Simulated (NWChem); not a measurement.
# Be2H4 ((HBe-mu-H)2): levels of theory compared

Aim: a comparison of 6 runs (HF/3-21G, HF/def2-SVP, PBE/STO-3G, PBE/def2-SVPD, B3LYP/6-31G*) of Be2H4 ((HBe-mu-H)2). 

The results are computed with NWChem 7.3.0.

### Step 1. The system as given

Be2H4 has 6 atoms, charge 0, and is taken as a singlet. The shape comes from GFN2-xTB, which is rough for such elements, and wasn't checked as a minimum.

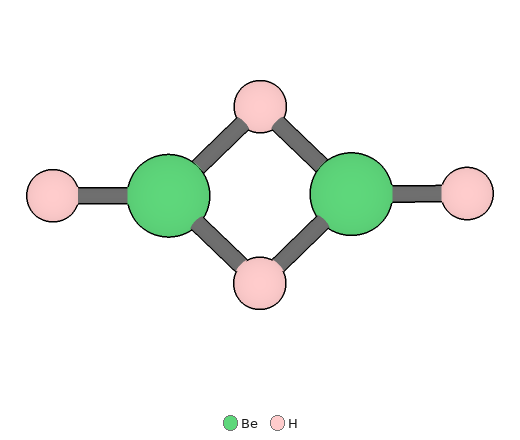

Viewed from a chosen angle; beryllium green, hydrogen pink.

### Step 2. Energy and gradient at HF/3-21G (run 1)

Contents of run.py:

```python
from ase import Atoms
from ase.calculators.nwchem import NWChem

system = Atoms(['Be', 'H', 'H', 'Be', 'H', 'H'], positions=[
    [-0.467270, 0.905320, 0.084100],
    [-1.048410, 2.053320, 0.200840],
    [-0.946290, -0.489430, 0.077920],
    [0.466060, -0.904900, -0.086820],
    [1.050010, -2.053650, -0.189130],
    [0.945900, 0.489340, -0.086910],
])

calc = NWChem(
    label='a',
    theory='scf',
    memory='2200 mb',
    basis='3-21G',
    basispar='spherical bse',
    scf={'nopen': '0', 'rhf': None, 'thresh': '1e-08', 'maxiter': '80'},
)
system.calc = calc

forces = system.get_forces()
print(f"energy = {system.get_potential_energy():.6f} eV")
print("forces (eV/A):")
for s, f in zip(system.symbols, forces):
    print(f"{s:2s} {f[0]:10.5f} {f[1]:10.5f} {f[2]:10.5f}")
print("dipole (e A):", system.get_dipole_moment().round(4))
```

Command:

```
$ export ASE_NWCHEM_COMMAND="nwchem PREFIX.nwi > PREFIX.nwo"
$ python run.py
```

The program printed:

```text
energy = -853.806201 eV
forces (eV/A):
Be    0.34278   -0.60154   -0.06176
H    -0.34890    0.68643    0.06536
H    -0.11236   -0.08392    0.01121
Be   -0.32375    0.58498    0.05132
H     0.34180   -0.67548   -0.06135
H     0.10038    0.08958   -0.00478
dipole (e A): [-0.0017  0.0009 -0.0046]
```

The calculator wrote a.nwi:

```
title "a"

permanent_dir a

scratch_dir a

start a

geometry units angstrom nocenter noautosym noautoz
  Be -4.6727000000000002e-01 9.0532000000000001e-01 8.4099999999999994e-02
  H  -1.0484100000000001e+00 2.0533199999999998e+00 2.0083999999999999e-01
  H  -9.4628999999999996e-01 -4.8942999999999998e-01 7.7920000000000003e-02
  Be 4.6605999999999997e-01 -9.0490000000000004e-01 -8.6819999999999994e-02
  H  1.0500100000000001e+00 -2.0536500000000002e+00 -1.8912999999999999e-01
  H  9.4589999999999996e-01 4.8934000000000000e-01 -8.6910000000000001e-02
end

memory 2200 mb

basis spherical bse noprint
   * library 3-21G
end

scf
  nopen 0
  rhf
  thresh 1e-08
  maxiter 80
end

task scf gradient
```

a.nwo:

```text
Northwest Computational Chemistry Package (NWChem) 7.3.0
             --------------------------------------------------------

           Job information
           ---------------

    nwchem branch   = 7.3.0
    use scalapack   = T
    input           = a.nwi
    prefix          = a.
    data base       = a/a.db
    status          = startup
    nproc           =        1

           Memory information
           ------------------

[... 5 lines left out ...]
    hardfail = no
[... 112 lines left out ...]
 Total energy =     -31.523485
[... 8 lines left out ...]
         Quadratically convergent ROHF
[... 14 lines left out ...]
       Final RHF  results
[... 4 lines left out ...]
      Two-electron energy =     24.277953406268
[... 25 lines left out ...]
                       ROHF Final Molecular Orbital Analysis
[... 181 lines left out ...]
                 ----------------------------------------
                 |  Time  |  1-e(secs)   |  2-e(secs)   |
                 ----------------------------------------
                 |  CPU   |       0.00   |       0.01   |
                 ----------------------------------------
                 |  WALL  |       0.00   |       0.01   |
                 ----------------------------------------

 Task  times  cpu:        0.1s     wall:        0.1s
 Total times  cpu:        0.1s     wall:        0.1s
```

Run time: 0.9 s. Hardware: 1 thread of AMD EPYC 9R45 (Zen 5), shared host; peak memory 0.1 GiB.

### Step 3. Energy and forces at HF/def2-SVP (run 2)

Contents of run.py:

```python
from ase import Atoms
from ase.calculators.nwchem import NWChem

mol = Atoms(['Be', 'H', 'H', 'Be', 'H', 'H'], positions=[
    [-0.467270, 0.905320, 0.084100],
    [-1.048410, 2.053320, 0.200840],
    [-0.946290, -0.489430, 0.077920],
    [0.466060, -0.904900, -0.086820],
    [1.050010, -2.053650, -0.189130],
    [0.945900, 0.489340, -0.086910],
])

calc = NWChem(
    label='be2h4',
    theory='scf',
    memory='2200 mb',
    basis='def2-SVP',
    basispar='spherical bse',
    scf={'nopen': '0', 'rhf': None, 'thresh': '1e-08', 'maxiter': '80'},
)
mol.calc = calc

forces = mol.get_forces()
e = mol.get_potential_energy()
print(f"E = {e:.6f} eV")
print("forces (eV/A):")
for s, f in zip(mol.symbols, forces):
    print(f"{s:2s} {f[0]:10.5f} {f[1]:10.5f} {f[2]:10.5f}")
print("dipole (e A):", mol.get_dipole_moment().round(4))
```

Command:

```
$ export ASE_NWCHEM_COMMAND="nwchem PREFIX.nwi > PREFIX.nwo"
$ python run.py
```

The program printed:

```text
E = -858.210980 eV
forces (eV/A):
Be    0.36355   -0.64997   -0.06603
H    -0.33450    0.66113    0.06258
H    -0.05219   -0.05219    0.00638
Be   -0.34489    0.63378    0.05523
H     0.32756   -0.65039   -0.05888
H     0.04052    0.05770    0.00077
dipole (e A): [-0.0017  0.0009 -0.0047]
```

The calculator wrote be2h4.nwi:

```
title "be2h4"

permanent_dir be2h4

scratch_dir be2h4

start be2h4

geometry units angstrom nocenter noautosym noautoz
  Be -4.6727000000000002e-01 9.0532000000000001e-01 8.4099999999999994e-02
  H  -1.0484100000000001e+00 2.0533199999999998e+00 2.0083999999999999e-01
  H  -9.4628999999999996e-01 -4.8942999999999998e-01 7.7920000000000003e-02
  Be 4.6605999999999997e-01 -9.0490000000000004e-01 -8.6819999999999994e-02
  H  1.0500100000000001e+00 -2.0536500000000002e+00 -1.8912999999999999e-01
  H  9.4589999999999996e-01 4.8934000000000000e-01 -8.6910000000000001e-02
end

memory 2200 mb

basis spherical bse noprint
   * library def2-SVP
end

scf
  nopen 0
  rhf
  thresh 1e-08
  maxiter 80
end

task scf gradient
```

be2h4.nwo:

```text
Northwest Computational Chemistry Package (NWChem) 7.3.0
             --------------------------------------------------------

           Job information
           ---------------

    nwchem branch   = 7.3.0
    use scalapack   = T
    input           = be2h4.nwi
    prefix          = be2h4.
    data base       = be2h4/be2h4.db
    status          = startup
    nproc           =        1

           Memory information
           ------------------

[... 5 lines left out ...]
    hardfail = no
[... 112 lines left out ...]
 Total energy =     -31.729376
[... 8 lines left out ...]
         Quadratically convergent ROHF
[... 14 lines left out ...]
       Final RHF  results
[... 4 lines left out ...]
      Two-electron energy =     24.295487107850
[... 25 lines left out ...]
                       ROHF Final Molecular Orbital Analysis
[... 214 lines left out ...]
                 ----------------------------------------
                 |  Time  |  1-e(secs)   |  2-e(secs)   |
                 ----------------------------------------
                 |  CPU   |       0.00   |       0.05   |
                 ----------------------------------------
                 |  WALL  |       0.00   |       0.05   |
                 ----------------------------------------

 Task  times  cpu:        0.4s     wall:        0.4s
 Total times  cpu:        0.4s     wall:        0.4s
```

It took 1.2 s on 1 thread of AMD EPYC 9R45 (Zen 5), shared host; peak memory 0.1 GiB.

### Step 4. Energy and gradient at PBE/STO-3G (run 3)

Contents of run.py:

```python
from ase import Atoms
from ase.calculators.nwchem import NWChem

molecule = Atoms('BeHHBeHH', positions=[
    [-0.467270, 0.905320, 0.084100],
    [-1.048410, 2.053320, 0.200840],
    [-0.946290, -0.489430, 0.077920],
    [0.466060, -0.904900, -0.086820],
    [1.050010, -2.053650, -0.189130],
    [0.945900, 0.489340, -0.086910],
])

calc = NWChem(
    label='m1',
    theory='dft',
    memory='2200 mb',
    basis='STO-3G',
    basispar='spherical bse',
    dft={'xc': 'xpbe96 cpbe96', 'mult': '1', 'grid': 'xfine', 'convergence': 'energy 1e-08', 'iterations': '100', 'mulliken': None, 'print': 'low'},
)
molecule.calc = calc

forces = molecule.get_forces()
print(f"energy = {molecule.get_potential_energy():.6f} eV")
print("forces (eV/A):")
for s, f in zip(molecule.symbols, forces):
    print(f"{s:2s} {f[0]:10.5f} {f[1]:10.5f} {f[2]:10.5f}")
```

Command:

```
$ export ASE_NWCHEM_COMMAND="nwchem PREFIX.nwi > PREFIX.nwo"
$ python run.py
```

The program printed:

```text
energy = -853.411168 eV
forces (eV/A):
Be    0.31151   -0.53016   -0.05415
H    -0.14676    0.28570    0.02592
H    -0.30349   -0.18275    0.02808
Be   -0.29028    0.51371    0.04649
H     0.13822   -0.27285   -0.02504
H     0.29079    0.18635   -0.02129
```

The calculator wrote m1.nwi:

```
title "m1"

permanent_dir m1

scratch_dir m1

start m1

geometry units angstrom nocenter noautosym noautoz
  Be -4.6727000000000002e-01 9.0532000000000001e-01 8.4099999999999994e-02
  H  -1.0484100000000001e+00 2.0533199999999998e+00 2.0083999999999999e-01
  H  -9.4628999999999996e-01 -4.8942999999999998e-01 7.7920000000000003e-02
  Be 4.6605999999999997e-01 -9.0490000000000004e-01 -8.6819999999999994e-02
  H  1.0500100000000001e+00 -2.0536500000000002e+00 -1.8912999999999999e-01
  H  9.4589999999999996e-01 4.8934000000000000e-01 -8.6910000000000001e-02
end

memory 2200 mb

basis spherical bse noprint
   * library STO-3G
end

dft
  xc xpbe96 cpbe96
  mult 1
  grid xfine
  convergence energy 1e-08
  iterations 100
  mulliken
  print low
end

task dft gradient
```

m1.nwo:

```text
Northwest Computational Chemistry Package (NWChem) 7.3.0
             --------------------------------------------------------

           Job information
           ---------------

    nwchem branch   = 7.3.0
    use scalapack   = T
    input           = m1.nwi
    prefix          = m1.
    data base       = m1/m1.db
    status          = startup
    nproc           =        1

           Memory information
           ------------------

[... 5 lines left out ...]
    hardfail = no
[... 38 lines left out ...]
            Nuclear Dipole moment (a.u.)
[... 77 lines left out ...]
         Total DFT energy =      -31.362282216245
[... 1 line left out ...]
           Coulomb energy =       31.631222516101
[... 1 line left out ...]
 Nuclear repulsion energy =       15.606802930393
[... 31 lines left out ...]
                         DFT ENERGY GRADIENTS

    atom               coordinates                        gradient
                 x          y          z           x          y          z
   1 Be     -0.883012   1.710807   0.158926   -0.006058   0.010310   0.001053
   2 H      -1.981208   3.880212   0.379533    0.002854  -0.005556  -0.000504
   3 H      -1.788229  -0.924889   0.147247    0.005902   0.003554  -0.000546
   4 Be      0.880726  -1.710013  -0.164066    0.005645  -0.009990  -0.000904
   5 H       1.984231  -3.880836  -0.357404   -0.002688   0.005306   0.000487
   6 H       1.787492   0.924719  -0.164236   -0.005655  -0.003624   0.000414

 Task  times  cpu:        1.7s     wall:        1.7s
 Total times  cpu:        1.8s     wall:        1.8s
```

Wall time 2.5 s (1 thread of AMD EPYC 9R45 (Zen 5), shared host); peak memory 0.13 GiB.

Runs 4 to 5 aren't shown in full; the table further down has their settings and results.

### Step 5. Energy and gradient at B3LYP/6-31G(d) (Cartesian functions) (run 6)

Contents of be2h4.nw:

```
start be2h4
memory 2200 mb
geometry noautosym nocenter noautoz
Be   -0.467270    0.905320    0.084100
H    -1.048410    2.053320    0.200840
H    -0.946290   -0.489430    0.077920
Be    0.466060   -0.904900   -0.086820
H     1.050010   -2.053650   -0.189130
H     0.945900    0.489340   -0.086910
end
basis cartesian
* library 6-31G*
end
dft
xc b3lyp
grid xfine
convergence energy 1e-08
maxiter 100
mulliken
end
task dft gradient
```

Command:

```
$ nwchem be2h4.nw > be2h4.out
```

The program printed:

```text
[...]
          Wavefunction type:  closed shell.
          No. of atoms     :     6
          No. of electrons :    12
[...]
          Charge           :     0
          Spin multiplicity:     1
[...]
          AO basis - number of functions:    38
[...]
              XC Information
              --------------
                         B3LYP Method XC Potential
                     Hartree-Fock (Exact) Exchange  0.200
                        Slater Exchange Functional  0.800 local
                    Becke 1988 Exchange Functional  0.720 non-local
              Lee-Yang-Parr Correlation Functional  0.810
                  VWN I RPA Correlation Functional  0.190 local
[...]
 d= 0,ls=0.0,diis     1    -31.8571139861 -4.75D+01  1.40D-02  1.10D-01     0.6
[...]
 d= 0,ls=0.0,diis     7    -31.8841296239 -1.19D-10  6.79D-08  5.63D-12     3.1
         Total DFT energy =      -31.884129623879
      One electron energy =      -71.645649518639
           Coulomb energy =       31.404044852947
    Exchange-Corr. energy =       -7.249327888580
 Nuclear repulsion energy =       15.606802930393
[...]
  wavefunction    = closed shell
                         DFT ENERGY GRADIENTS
    atom               coordinates                        gradient
                 x          y          z           x          y          z
   1 Be     -0.883012   1.710807   0.158926   -0.009297   0.016790   0.001675
   2 H      -1.981208   3.880212   0.379533    0.005533  -0.010859  -0.001024
   3 H      -1.788229  -0.924889   0.147247    0.000927   0.000962  -0.000114
   4 Be      0.880726  -1.710013  -0.164066    0.008948  -0.016498  -0.001491
   5 H       1.984231  -3.880836  -0.357404   -0.005400   0.010658   0.000972
   6 H       1.787492   0.924719  -0.164236   -0.000711  -0.001052  -0.000017
[...]
```

Wall time 4.2 s (1 thread of AMD EPYC 9R45 (Zen 5), shared host); peak memory 0.13 GiB.

### Step 6. All runs side by side

```
run                               level  iteration cap  module  energy (Eh)  dipole moment (D)  HOMO energy (eV)  LUMO energy (eV)  wall time
  1                            HF/3-21G             80     scf   -31.376799               0.02            -12.27              0.69      0.9 s
  2                         HF/def2-SVP             80     scf   -31.538672               0.02            -12.25              0.54      1.2 s
  3                          PBE/STO-3G            100     dft   -31.362282                  –                 –                 –      2.5 s
  4                       PBE/def2-SVPD            100     dft   -31.747812                  –                 –                 –      5.4 s
  5  B3LYP/6-31G* (spherical functions)            100     dft   -31.883477               0.02             -8.57             -2.31      4.2 s
  6  B3LYP/6-31G* (Cartesian functions)            100     dft   -31.884130               0.02             -8.57             -2.31      4.2 s
```

### Step 7. What came out

| quantity | value |
| --- | --- |
| run 6: total energy | -31.88413 Eh |
| run 6: dipole moment | 0.02 D |
| run 6: HOMO energy | -8.57 eV |
| run 6: LUMO energy | -2.31 eV |
| run 6: HOMO–LUMO gap | 6.26 eV |
| run 6: largest force on an atom | 0.991 eV/Å |

What this shows: Over runs 1, 2, 5, 6 the HOMO–LUMO gap runs from 6.26 eV (B3LYP/6-31G*) to 12.96 eV (HF/3-21G). The two ends differ in method and basis. Totals of different functionals can't be ranked against each other. In run 3 the basis is minimal, so the values are rough. All runs together took 18 s, the longest 5.4 s.
